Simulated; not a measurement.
# Gd2SeO2 (P-3m1): the equilibrium volume, part 3 of 3

Aim: the volume at which the pressure of Gd2SeO2 (P-3m1) vanishes. The start comes from a prototype table, not from a measured structure.

DFT PBE+U (U_eff = 6 eV on Gd 4f), scalar-relativistic, plane waves, PAW.

### 4 Relaxing cell and atoms

input.yaml reads:

```yaml
crystal:
  lattice:
    - [3.9188785724, 0.0, 0.0]
    - [-1.9594392862, 3.3938483981, 0.0]
    - [0.0, 0.0, 6.9118197144]
  atoms:
    - { symbol: Gd, position: [0.3333333333, 0.6666666667, 0.2897286278], spin: 7.55 }
    - { symbol: Gd, position: [0.6666666667, 0.3333333333, 0.7102713722], spin: 7.55 }
    - { symbol: O, position: [0.3333333333, 0.6666666667, 0.6251273377] }
    - { symbol: O, position: [0.6666666667, 0.3333333333, 0.3748726623] }
    - { symbol: Se, position: [0.0, 0.0, 0.0] }
basis:
  ecutwfc: 420
kpoints:
  mp_grid: { grid: [9, 9, 4] }
hamiltonian:
  xc: pbe
  hubbard: { sites: [{ species: Gd, l: f, u_eff: 6.0 }] }
scf:
  occupations: { method: gaussian, width: 0.02 }
  lower_state_search: "off"
output:
  forces: true
  stress: true
  eigenvalues: true
  populations: true
  hubbard: { sites: [{ species: Gd, l: f }] }
  write_density: true
  write_potential: true
  elf: true
  volumetric_format: npy
magnetization:
  spin_polarized: true
relax:
  adjacent_minimum: "off"
  f_tol: 0.005
  max_steps: 80
  cell: { stress_tol: 0.05 }
```

On the command line:

```bash
$ dft run input.yaml --threads 8 --pin off --max-ram 14336MiB --backend cpu --events-out ev --progress --plain --runs-dir out
```

Standard output:

```text
Warning: RAYON_NUM_THREADS=8 ignored (pool sized by the plan → 8); use --threads N
Gd: projections on atomic orbitals take those of the free atom [Kr 4d10] 4f7 5s2 5p6 5d1 6s2, of charge +0.00 (hamiltonian.pseudopotentials.projection_atoms); the dataset's partial waves leave at most 2.5e-4 of an orbital's norm unspanned inside its sphere
O: projections on atomic orbitals take those of the free atom [He] 2s2 2p4, of charge +0.00 (hamiltonian.pseudopotentials.projection_atoms); the dataset's partial waves leave at most 1.9e-8 of an orbital's norm unspanned inside its sphere
Se: projections on atomic orbitals take those of the free atom [Ar] 3d10 4s2 4p4, of charge +0.00 (hamiltonian.pseudopotentials.projection_atoms); the dataset's partial waves leave at most 2.3e-6 of an orbital's norm unspanned inside its sphere
Engine: dft, x86_64-unknown-linux-gnu
Pseudopotentials: kind: paw
Pseudopotential: Gd, paw, valence charge 18, recommended cutoff 420 eV (normal), Gd.paw
Pseudopotential: O, paw, valence charge 6, recommended cutoff 420 eV (normal), O.paw
Pseudopotential: Se, paw, valence charge 16, recommended cutoff 420 eV (normal), Se.paw
Functional definition: PBE
  parameter kappa = 0.804
  parameter beta = 0.06672455060314922
  exchange = pbe_x(kappa = kappa, mu = beta*pi^2/3)
  correlation = pbe_c(beta = beta)
Crystal: 5 atoms, lattice volume = 91.928 Å³
Basis set: ecut = 420 eV, 1823 PW (Γ), exchange–correlation on 54×54×96 points (8 copies of the dense FFT grid, shifted against one another)
Bands: 48, of which v1, the nominal top of the filled ones, is band 32 counted from 1 (31 counted from 0)
Symmetry: 12 space group operations
Space group: P-3m1 (ITA 164), of the structure as read, at distance tolerance 4.5e-5 Å
Magnetic group: BNS 164.85 (UNI 1315), of the structure as read, at distance tolerance 4.5e-5 Å
k-points: 43 of 324
Non-local potential: Gd, projectors of the file, l = 0: 3, l = 1: 2, l = 2: 2, l = 3: 3
Non-local potential: O, projectors of the file, l = 0: 2, l = 1: 2, l = 2: 1
Non-local potential: Se, projectors of the file, l = 0: 2, l = 1: 2, l = 2: 3, l = 3: 1
PAW form: soft (Blöchl's): semilocal exchange-correlation on the pseudo side does not see the compensation charge
PAW one-centre angular grid: Gd, 590 points (default); XC on 64 Gauss nodes
PAW one-centre angular grid: O, 110 points (default); XC on 64 Gauss nodes
PAW one-centre angular grid: Se, 590 points (default); XC on 64 Gauss nodes
Initial density: superposition of atomic densities (chi_scale 0.1, normalization cell, long waves kept (reshape's long-wave potential 0.21 eV rms))
Starting moments: Σ|m| = 15.1 μB on 2 of 5 sites
Initial wavefunctions: pseudopotential atomic-orbital guess
Functional: x = pbe(κ = 0.804, μ = 0.2195149727645171), c = pbe(β = 0.06672455060314922)
SCF iter   1: F=—  HF=-25271.817055 eV  |F-HF|=—  |Δ(HF+E_count)|=         —  Δρ=2.24e-1 (↑2.06e-1 ↓2.24e-1)  dr2=3.32e0  dr2_m=3.80e1  M=14.000 μB ∫|m|=14.830 μB  β_m=1.00  ethr=3.10e-3  ⟨swp⟩=5.8  Hψ=14544  notcnv=0
preconditioner: auto → Resta (q_TF=auto, 2.569 Å⁻¹)  ε∞=5.0  [insulator: Δε(μ)=1.774 eV  Ē_g=13.615 eV  σ=0.020 eV  W_gap=1.00  n_scr=22 (ndim 8)  ℏωp=27.4 eV  f_vac=0.000  D(μ)=0.00/eV (n_scr^D=0)  ε∞_Penn≈5.0]
spin=Collinear: Resta preconditioning applied to the charge; magnetization (m = ρ↑ − ρ↓) channel mixes plain (no charge-response kernel on spin).
SCF iter   2: F=—  HF=-25265.667341 eV  |F-HF|=—  |Δ(HF+E_count)|=    6.15e0  Δρ=2.97e-2 (↑2.14e-2 ↓2.97e-2)  dr2=1.03e0  dr2_m=2.58e-1  M=14.000 μB ∫|m|=14.402 μB  β_m=1.00  ethr=3.10e-3  ⟨swp⟩=2.9  Hψ=8810  notcnv=0  defer=404
SCF iter   3: F=—  HF=-25271.557871 eV  |F-HF|=—  |Δ(HF+E_count)|=    5.89e0  Δρ=1.16e-2 (↑1.16e-2 ↓8.72e-3)  dr2=3.80e-1  dr2_m=5.86e-3  M=14.000 μB ∫|m|=14.269 μB  β_m=1.00  ethr=1.61e-3  ⟨swp⟩=2.9  Hψ=7173  notcnv=0  defer=404
SCF iter   4: F=—  HF=-25275.174171 eV  |F-HF|=—  |Δ(HF+E_count)|=    3.62e0  Δρ=3.80e-3 (↑3.80e-3 ↓2.76e-3)  dr2=4.55e-2  dr2_m=2.14e-3  M=14.000 μB ∫|m|=14.247 μB  β_m=0.30  ethr=5.93e-4  ⟨swp⟩=3.2  Hψ=9225  notcnv=0  defer=335
SCF iter   5: F=—  HF=-25276.782187 eV  |F-HF|=—  |Δ(HF+E_count)|=    1.61e0  Δρ=3.36e-3 (↑3.36e-3 ↓2.81e-3)  dr2=2.02e-2  dr2_m=3.04e-3  M=14.000 μB ∫|m|=14.243 μB  β_m=0.30  ethr=7.10e-5  ⟨swp⟩=2.5  Hψ=7903  notcnv=0  defer=330
SCF iter   6: F=—  HF=-25277.538231 eV  |F-HF|=—  |Δ(HF+E_count)|=   7.56e-1  Δρ=2.25e-3 (↑1.98e-3 ↓2.25e-3)  dr2=1.94e-3  dr2_m=3.16e-3  M=14.000 μB ∫|m|=14.241 μB  β_m=0.30  ethr=3.15e-5  ⟨swp⟩=3.0  Hψ=8199  notcnv=0  defer=330
SCF iter   7: F=—  HF=-25277.907773 eV  |F-HF|=—  |Δ(HF+E_count)|=   3.70e-1  Δρ=2.15e-3 (↑1.60e-3 ↓2.15e-3)  dr2=1.24e-3  dr2_m=2.59e-3  M=14.000 μB ∫|m|=14.239 μB  β_m=0.30  ethr=3.04e-6  ⟨swp⟩=2.5  Hψ=8120  notcnv=0  defer=330
SCF iter   8: F=—  HF=-25278.091036 eV  |F-HF|=—  |Δ(HF+E_count)|=   1.83e-1  Δρ=1.64e-3 (↑1.60e-3 ↓1.64e-3)  dr2=6.51e-5  dr2_m=2.18e-3  M=14.000 μB ∫|m|=14.237 μB  β_m=0.30  ethr=1.93e-6  ⟨swp⟩=2.5  Hψ=7984  notcnv=0  defer=330
SCF iter   9: F=—  HF=-25278.181902 eV  |F-HF|=—  |Δ(HF+E_count)|=   9.09e-2  Δρ=1.42e-3 (↑1.28e-3 ↓1.42e-3)  dr2=4.61e-5  dr2_m=1.53e-3  M=14.000 μB ∫|m|=14.237 μB  β_m=0.30  ethr=1.02e-7  ⟨swp⟩=3.5  Hψ=9269  notcnv=0  defer=330
SCF iter  10: F=—  HF=-25278.227529 eV  |F-HF|=—  |Δ(HF+E_count)|=   4.56e-2  Δρ=1.19e-3 (↑1.19e-3 ↓1.10e-3)  dr2=1.09e-5  dr2_m=1.11e-3  M=14.000 μB ∫|m|=14.237 μB  β_m=0.30  ethr=7.21e-8  ⟨swp⟩=3.0  Hψ=7804  notcnv=0  defer=330
SCF iter  11: F=—  HF=-25278.250307 eV  |F-HF|=—  |Δ(HF+E_count)|=   2.28e-2  Δρ=9.87e-4 (↑9.87e-4 ↓8.79e-4)  dr2=1.27e-5  dr2_m=7.32e-4  M=14.000 μB ∫|m|=14.237 μB  β_m=0.30  ethr=1.70e-8  ⟨swp⟩=3.4  Hψ=9221  notcnv=0  defer=330
SCF iter  12: F=—  HF=-25278.261745 eV  |F-HF|=—  |Δ(HF+E_count)|=   1.14e-2  Δρ=7.81e-4 (↑7.81e-4 ↓7.09e-4)  dr2=6.07e-6  dr2_m=4.67e-4  M=14.000 μB ∫|m|=14.237 μB  β_m=0.30  ethr=1.70e-8  ⟨swp⟩=2.3  Hψ=7377  notcnv=0  defer=330
SCF iter  13: F=—  HF=-25278.267499 eV  |F-HF|=—  |Δ(HF+E_count)|=   5.75e-3  Δρ=5.96e-4 (↑5.96e-4 ↓5.71e-4)  dr2=1.06e-6  dr2_m=2.87e-4  M=14.000 μB ∫|m|=14.237 μB  β_m=0.30  ethr=9.48e-9  ⟨swp⟩=2.8  Hψ=8832  notcnv=0  defer=330
SCF iter  14: F=—  HF=-25278.270405 eV  |F-HF|=—  |Δ(HF+E_count)|=   2.91e-3  Δρ=4.57e-4 (↑4.57e-4 ↓4.50e-4)  dr2=1.98e-7  dr2_m=1.73e-4  M=14.000 μB ∫|m|=14.237 μB  β_m=0.30  ethr=1.65e-9  ⟨swp⟩=3.5  Hψ=9468  notcnv=0  defer=330
SCF iter  15: F=—  HF=-25278.271854 eV  |F-HF|=—  |Δ(HF+E_count)|=   1.45e-3  Δρ=3.58e-4 (↑3.35e-4 ↓3.58e-4)  dr2=5.10e-7  dr2_m=1.01e-4  M=14.000 μB ∫|m|=14.238 μB  β_m=0.30  ethr=1.56e-10  ⟨swp⟩=18.2  Hψ=40259  notcnv=0
Mixer restart at iter 15: flushing history
spin-set hold released at iteration 15 (site moments contracting): the magnetisation degrees of freedom join the quasi-Newton model from the next iteration; the mixer history was flushed
SCF iter  16: F=—  HF=-25278.272582 eV  |F-HF|=—  |Δ(HF+E_count)|=   7.28e-4  Δρ=2.77e-4 (↑2.62e-4 ↓2.77e-4)  dr2=1.87e-7  dr2_m=6.11e-5  M=14.000 μB ∫|m|=14.238 μB  β_m=0.65  ethr=3.09e-10  ⟨swp⟩=3.3  Hψ=8104  notcnv=0
SCF iter  17: F=—  HF=-25278.273325 eV  |F-HF|=—  |Δ(HF+E_count)|=   7.42e-4  Δρ=5.14e-5 (↑5.14e-5 ↓3.10e-5)  dr2=3.71e-7  dr2_m=1.40e-6  M=14.000 μB ∫|m|=14.238 μB  β_m=0.82  ethr=1.56e-10  ⟨swp⟩=13.3  Hψ=38687  notcnv=0
SCF iter  18: F=—  HF=-25278.273325 eV  |F-HF|=—  |Δ(HF+E_count)|=   5.39e-7  Δρ=1.09e-5 (↑6.54e-6 ↓1.09e-5)  dr2=4.61e-8  dr2_m=5.33e-8  M=14.000 μB ∫|m|=14.238 μB  β_m=0.88  ethr=1.56e-10  ⟨swp⟩=8.2  Hψ=28479  notcnv=0
SCF iter  19: F=—  HF=-25278.273325 eV  |F-HF|=—  |Δ(HF+E_count)|=   4.51e-8  Δρ=7.89e-6 (↑7.89e-6 ↓3.43e-6)  dr2=8.36e-8  dr2_m=6.23e-9  M=14.000 μB ∫|m|=14.238 μB  β_m=0.70  ethr=7.20e-11  ⟨swp⟩=10.3  Hψ=27461  notcnv=0
SCF iter  20: F=-25278.273325 eV  HF=-25278.273325 eV  |F-HF|=1.35e-8  |Δ(HF+E_count)|=   5.77e-8  Δρ=2.31e-6 (↑2.31e-6 ↓6.16e-7)  dr2=5.85e-9  dr2_m=7.70e-10  M=14.000 μB ∫|m|=14.238 μB  ethr=7.20e-11  ⟨swp⟩=8.9  Hψ=24624  notcnv=0
SCF 1 converged in 20 iterations: F = -25278.273325 eV  dr2 = 5.85e-9
relax step   1: F+E_penalty+E_count = -25278.27332502 eV  Δ(F+E_penalty+E_count) = +0.000e0 eV  max|allowed force component| = 4.105e-2 eV/Å  Δτ_max = 0.0000 Å  P = +0.098 GPa  Ω = 91.928 Å³  (20 SCF iters, dr2 threshold 1.00e-7 eV, accepted)
[... 14 lines left out ...]
relax step   2: F+E_penalty+E_count = -25278.27305749 eV  Δ(F+E_penalty+E_count) = +2.675e-4 eV  max|allowed force component| = 6.200e-2 eV/Å  Δτ_max = 0.0039 Å  P = -0.097 GPa  Ω = 92.115 Å³  energy of the carried Pulay correction = -3.246e-4 eV  (5 SCF iters, dr2 threshold 2.81e-7 eV, accepted)
[... 10 lines left out ...]
relax step   3: F+E_penalty+E_count = -25278.27345948 eV  Δ(F+E_penalty+E_count) = -4.020e-4 eV  max|allowed force component| = 2.894e-3 eV/Å  Δτ_max = 0.0034 Å  P = -0.062 GPa  Ω = 92.032 Å³  energy of the carried Pulay correction = -1.805e-4 eV  (5 SCF iters, dr2 threshold 2.40e-7 eV, accepted)
[... 10 lines left out ...]
relax step   4: F+E_penalty+E_count = -25278.27360429 eV  Δ(F+E_penalty+E_count) = -1.448e-4 eV  max|allowed force component| = 3.697e-3 eV/Å  Δτ_max = 0.0003 Å  P = +0.036 GPa  Ω = 91.955 Å³  energy of the carried Pulay correction = -4.750e-5 eV  (5 SCF iters, dr2 threshold 1.71e-8 eV, accepted)
[... 11 lines left out ...]
relax step   5: F+E_penalty+E_count = -25278.27367544 eV  Δ(F+E_penalty+E_count) = -7.115e-5 eV  max|allowed force component| = 3.588e-3 eV/Å  Δτ_max = 0.0000 Å  P = +0.037 GPa  Ω = 91.955 Å³  stress off target by 4.43e-2 GPa  SCF on the basis re-selected at this cell (its energy is not comparable with the rows above)  (6 SCF iters)
basis re-selected at this cell: Δ(F+E_penalty+E_count) = -7.115e-5 eV, ΔP = +0.001 GPa vs the last step (what re-selecting the basis moved, of the pressure what is left beyond the Pulay correction that the steps carried, after the strain that the cell walked since its last selection, with what the two solves' SCF thresholds leave and, on support functions, any second-order correction that the steps lacked; it is no measure of the basis error at this ecutwfc). This SCF's stress stands 4.43e-2 GPa from its target on what of the cell is left free (relax.cell.stress_tol is 5.00e-2 GPa) and its largest allowed force component is 3.59e-3 eV/Å (relax.f_tol is 5.00e-3 eV/Å): within both
SCF converged after 6 iterations
Magnetization: 14.0000 μB (39.0000 up, 25.0000 down)
Absolute magnetization: 14.2368 μB (∫|ρ↑−ρ↓|, with the PAW one-centre terms)
Spin contamination: 0.0167 ħ² per cell (⟨S²⟩ above its minimum at these occupations)
Per-site moments (μB) at R_I (Å): [(6.867802185009991, 0.9594155932165109), (6.8678021850099915, 0.9594155932165116), (-0.03730949025306547, 0.9594155932165109), (-0.03730949025306687, 0.9594155932165116), (-0.03534835688884994, 1.246781023547616)]
Free energy (F): -25278.273675 eV
Harris-Foulkes:  -25278.273675 eV  (|F-HF|=3.64e-12)
Internal energy: -25278.273675 eV  (E = F + TS)
E sigma→0 (E₀):  -25278.273675 eV
Fermi energy:    12.591680 eV
--- Per-component energies (eV) ---
  E_band       = -371.687576
  E_kinetic    = 1280.043276
  E_local      = -6802.857072  (includes V_loc(G=0)·N_el)
  E_nonlocal   = 70.699195
  E_hartree    = 2987.846339
  E_xc         = -724.035472
  E_vxc        = -799.724013  (∫ρ·V_xc dr)
  E_hubbard    = 0.284329  (on-site DFT+U / exact-exchange correction)
  E_vhub       = -41.664962  (the Hubbard potential's part of the band-sum identity)
  E_paw        = -15121.967119  (= ΣΔE_a)
  E_vpaw       = -53.880851  (= ΣTr[D̂ρ^β])
  E_aug_tail   = 0.004317  (compensation charges beyond the density's cutoff)
  E_ewald      = -6968.291469
  E_smearing   = -0.000000  (= −TS)
  E_closure    = -0.000000  (closes the sum)
  Σ components = -25278.273675   (vs F -25278.273675, Δ=0.00e0)
--- Forces (eV/Å), atoms counted from 1 ---
  atom   1  Gd    -0.00000000     0.00000000    -0.00358833
  atom   2  Gd     0.00000000    -0.00000000     0.00358833
  atom   3  O     -0.00000000     0.00000000     0.00356044
  atom   4  O      0.00000000    -0.00000000    -0.00356044
  atom   5  Se     0.00000000    -0.00000000     0.00000000
  max |Σ_I F_I| component: 5.55e-17 eV/Å
--- Stress (GPa, compression-positive) ---
        0.033779       0.000000      -0.000000
        0.000000       0.033779      -0.000000
       -0.000000      -0.000000       0.044337
  P = ⅓ Tr σ = 0.0373 GPa (0.373 kbar)
--- Band table (eV; the first three rows and the last of 86) ---
  k-point 0 ↑: bands = ["-34.4491", "-34.4458", "-34.4458", "-34.4198", "-34.4198", "-32.6615", "-32.6295", "-10.5806", "-9.9766", "-9.9766", "-9.9073", "-9.9073", "-9.8994", "-5.5872", "-5.4925", "-0.1497", "4.6319", "4.6535", "4.6535", "4.6737", "4.6737", "4.7258", "4.7420", "4.7437", "4.7437", "4.7532", "4.7532", "4.7663", "4.7686", "4.7694", "7.7108", "7.7108", "7.8326", "8.1675", "8.1675", "8.1694", "10.8152", "11.5084", "11.5084", "13.9116", "15.0176", "15.0176", "15.6665", "16.4384", "16.4384", "16.4730", "17.7034", "17.7034"]
[... 3 lines left out ...]
Occupation matrices written to <dir>
--- Relaxed structure (4 steps of the walk, 4 accepted, 1 SCFs on fresh bases) ---
  F+E_penalty+E_count = -25278.27367544 eV   max|allowed force component| = 3.588e-3 eV/Å   (the final SCF, on the basis selected at the relaxed cell)
  cell:  # Å, volume = 91.9552 Å³
    - [3.915721819785697, 2.4527399145568064e-33, -3.2082205307665125e-19]
    - [-1.9578609098928486, 3.391114570087445, 1.604110265383296e-19]
    - [-5.658415157001038e-19, 9.930035259401493e-33, 6.925032325337654]
  atoms:
    - { symbol: Gd, position: [0.33333333333333337, 0.6666666666666667, 0.2896920150079449] }
    - { symbol: Gd, position: [0.6666666666666667, 0.33333333333333337, 0.7103079849920553] }
    - { symbol: O, position: [0.33333333333333337, 0.6666666666666667, 0.6255541271666449] }
    - { symbol: O, position: [0.6666666666666667, 0.33333333333333337, 0.37444587283335506] }
    - { symbol: Se, position: [3.643445101901956e-35, 2.837383581248185e-36, 2.897817305224548e-70] }
--- Löwdin populations: 5 sites ---
  site symbol       q [e]    m [muB]
     0     Gd     17.1030     7.0506
     1     Gd     17.1030     7.0506
     2      O      6.6292    -0.0339
     3      O      6.6292    -0.0339
     4     Se     16.4330    -0.0404
  spilling = 0.001605 (of n_electrons = 64.000000)
--- Occupation matrices: 2 shells (run DFT+U table (all-electron-ortho-atomic); ε = 2.37e-5) ---
  Gd0 f_4F: site group C3v (3m)
  Gd0 f_4F up     Tr n = 6.9956  λ = 0.998 0.999 1.000 1.000 1.000 1.000 1.000  [y(3x2-y2) 0.73 A1(1.00) | z3 0.73 A1(1.00) | 2× z(x2-y2) 0.25 E(1.00) | 2× xz2 0.25 E(1.00) | x(x2-3y2) 1.00 A2(1.00)]
  Gd0 f_4F dn     Tr n = 0.0433  λ = 0.005 0.005 0.005 0.005 0.006 0.006 0.012  [x(x2-3y2) 1.00 A2(1.00) | 2× z(x2-y2) 0.33 E(1.00) | y(3x2-y2) 0.56 A1(1.00) | 2× xz2 0.33 E(1.00) | z3 0.56 A1(1.00)]
  Gd1 f_4F: site group C3v (3m)
  Gd1 f_4F up     Tr n = 6.9956  λ = 0.998 0.999 1.000 1.000 1.000 1.000 1.000  [y(3x2-y2) 0.73 A1(1.00) | z3 0.73 A1(1.00) | 2× z(x2-y2) 0.25 E(1.00) | 2× xz2 0.25 E(1.00) | x(x2-3y2) 1.00 A2(1.00)]
  Gd1 f_4F dn     Tr n = 0.0433  λ = 0.005 0.005 0.005 0.005 0.006 0.006 0.012  [x(x2-3y2) 1.00 A2(1.00) | 2× z(x2-y2) 0.33 E(1.00) | y(3x2-y2) 0.56 A1(1.00) | 2× xz2 0.33 E(1.00) | z3 0.56 A1(1.00)]
  Tr n, λ and their labels are of the run-group-symmetrised matrices; stabiliser: 12 of 24 elements of G0×{1,Θ} (closed), max defect 5.9e-15 at τ = 5.0e-6
```

Run time: 8.5 s. Hardware: 8 threads of AMD EPYC 9R45 (Zen 5), shared host; peak memory 0.95 GiB.

How the relaxation went:

| step | energy from step 1 (meV/atom) | largest force component (eV/Å) | pressure (GPa) | volume (Å³/atom) |
| --- | --- | --- | --- | --- |
| 1 | 0.0 | 0.041 | 0.10 | 18.386 |
| 2 | 0.1 | 0.062 | -0.10 | 18.423 |
| 3 | 0.0 | 0.003 | -0.06 | 18.406 |
| 4 | -0.1 | 0.004 | 0.04 | 18.391 |
| 5 | -0.1 | 0.004 | 0.04 | 18.391 |

Step 1 is the start. Step 5 repeats the geometry before it on a plane-wave basis chosen anew for the final cell, which leaves the energy as it was.

Read off: volume 18.391 Å³/atom, pressure 0.04 GPa, gap on the mesh 1.93 eV, spin moments in the atoms' spheres Gd 6.87 μB.

### 5 The way to zero pressure

| step | level | mesh | relaxed | volume (Å³/atom) | pressure (GPa) |
| --- | --- | --- | --- | --- | --- |
| 2 | PBE+U | 6×6×4 | nothing | 17.985 | 1.42 |
| 3 | PBE+U | 6×6×4 | all | 18.386 | 0.10 |
| 4 | PBE+U | 9×9×4 | all | 18.391 | 0.04 |

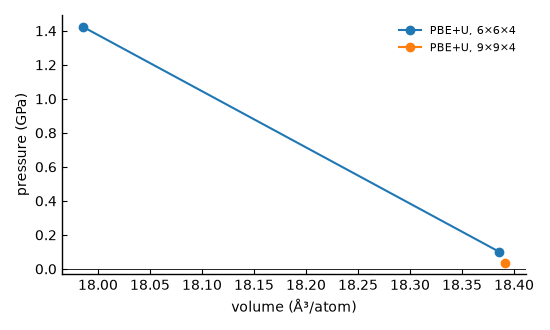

Pressure against volume, run by run.

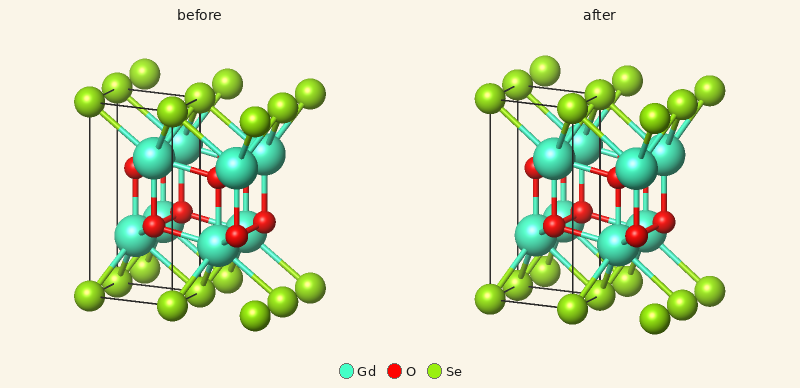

Before and after, drawn at the same scale.

How the cell compares, before and after:

| cell as typed | before | after | change |
| --- | --- | --- | --- |
| a (Å) | 3.936 | 3.916 | -0.5 % |
| b (Å) | 3.936 | 3.916 | -0.5 % |
| c (Å) | 6.704 | 6.925 | +3.3 % |
| volume (Å³/atom) | 17.985 | 18.391 | +2.3 % |
| shortest distance (Å) | 2.346 | 2.326 | -0.9 % |
| space group | P-3m1 | P-3m1 | same |

### 6 Results

This closing draws on all 3 parts. Changes of volume or cell count from the first structure of part 1.

```
               quantity                                                                       value
                 volume                                                              18.391 Å³/atom
               pressure                                                                    0.04 GPa
      conventional cell  a = 3.916 Å, b = 3.916 Å, c = 6.925 Å, α = 90.00°, β = 90.00°, γ = 120.00°
        gap on the mesh                                                                     1.93 eV
spin moments in spheres                                                                  Gd 6.87 μB
```

What this shows: From the first run shown, the volume went from 17.99 to 18.39 Å³/atom (+2.3 %) in 3 runs, where the pressure is zero within 0.04 GPa. Open d and f shells can converge to several self-consistent states; these numbers belong to the ones reached here. Spin–orbit coupling is left out, though the cell holds Gd; it splits the 4f levels.
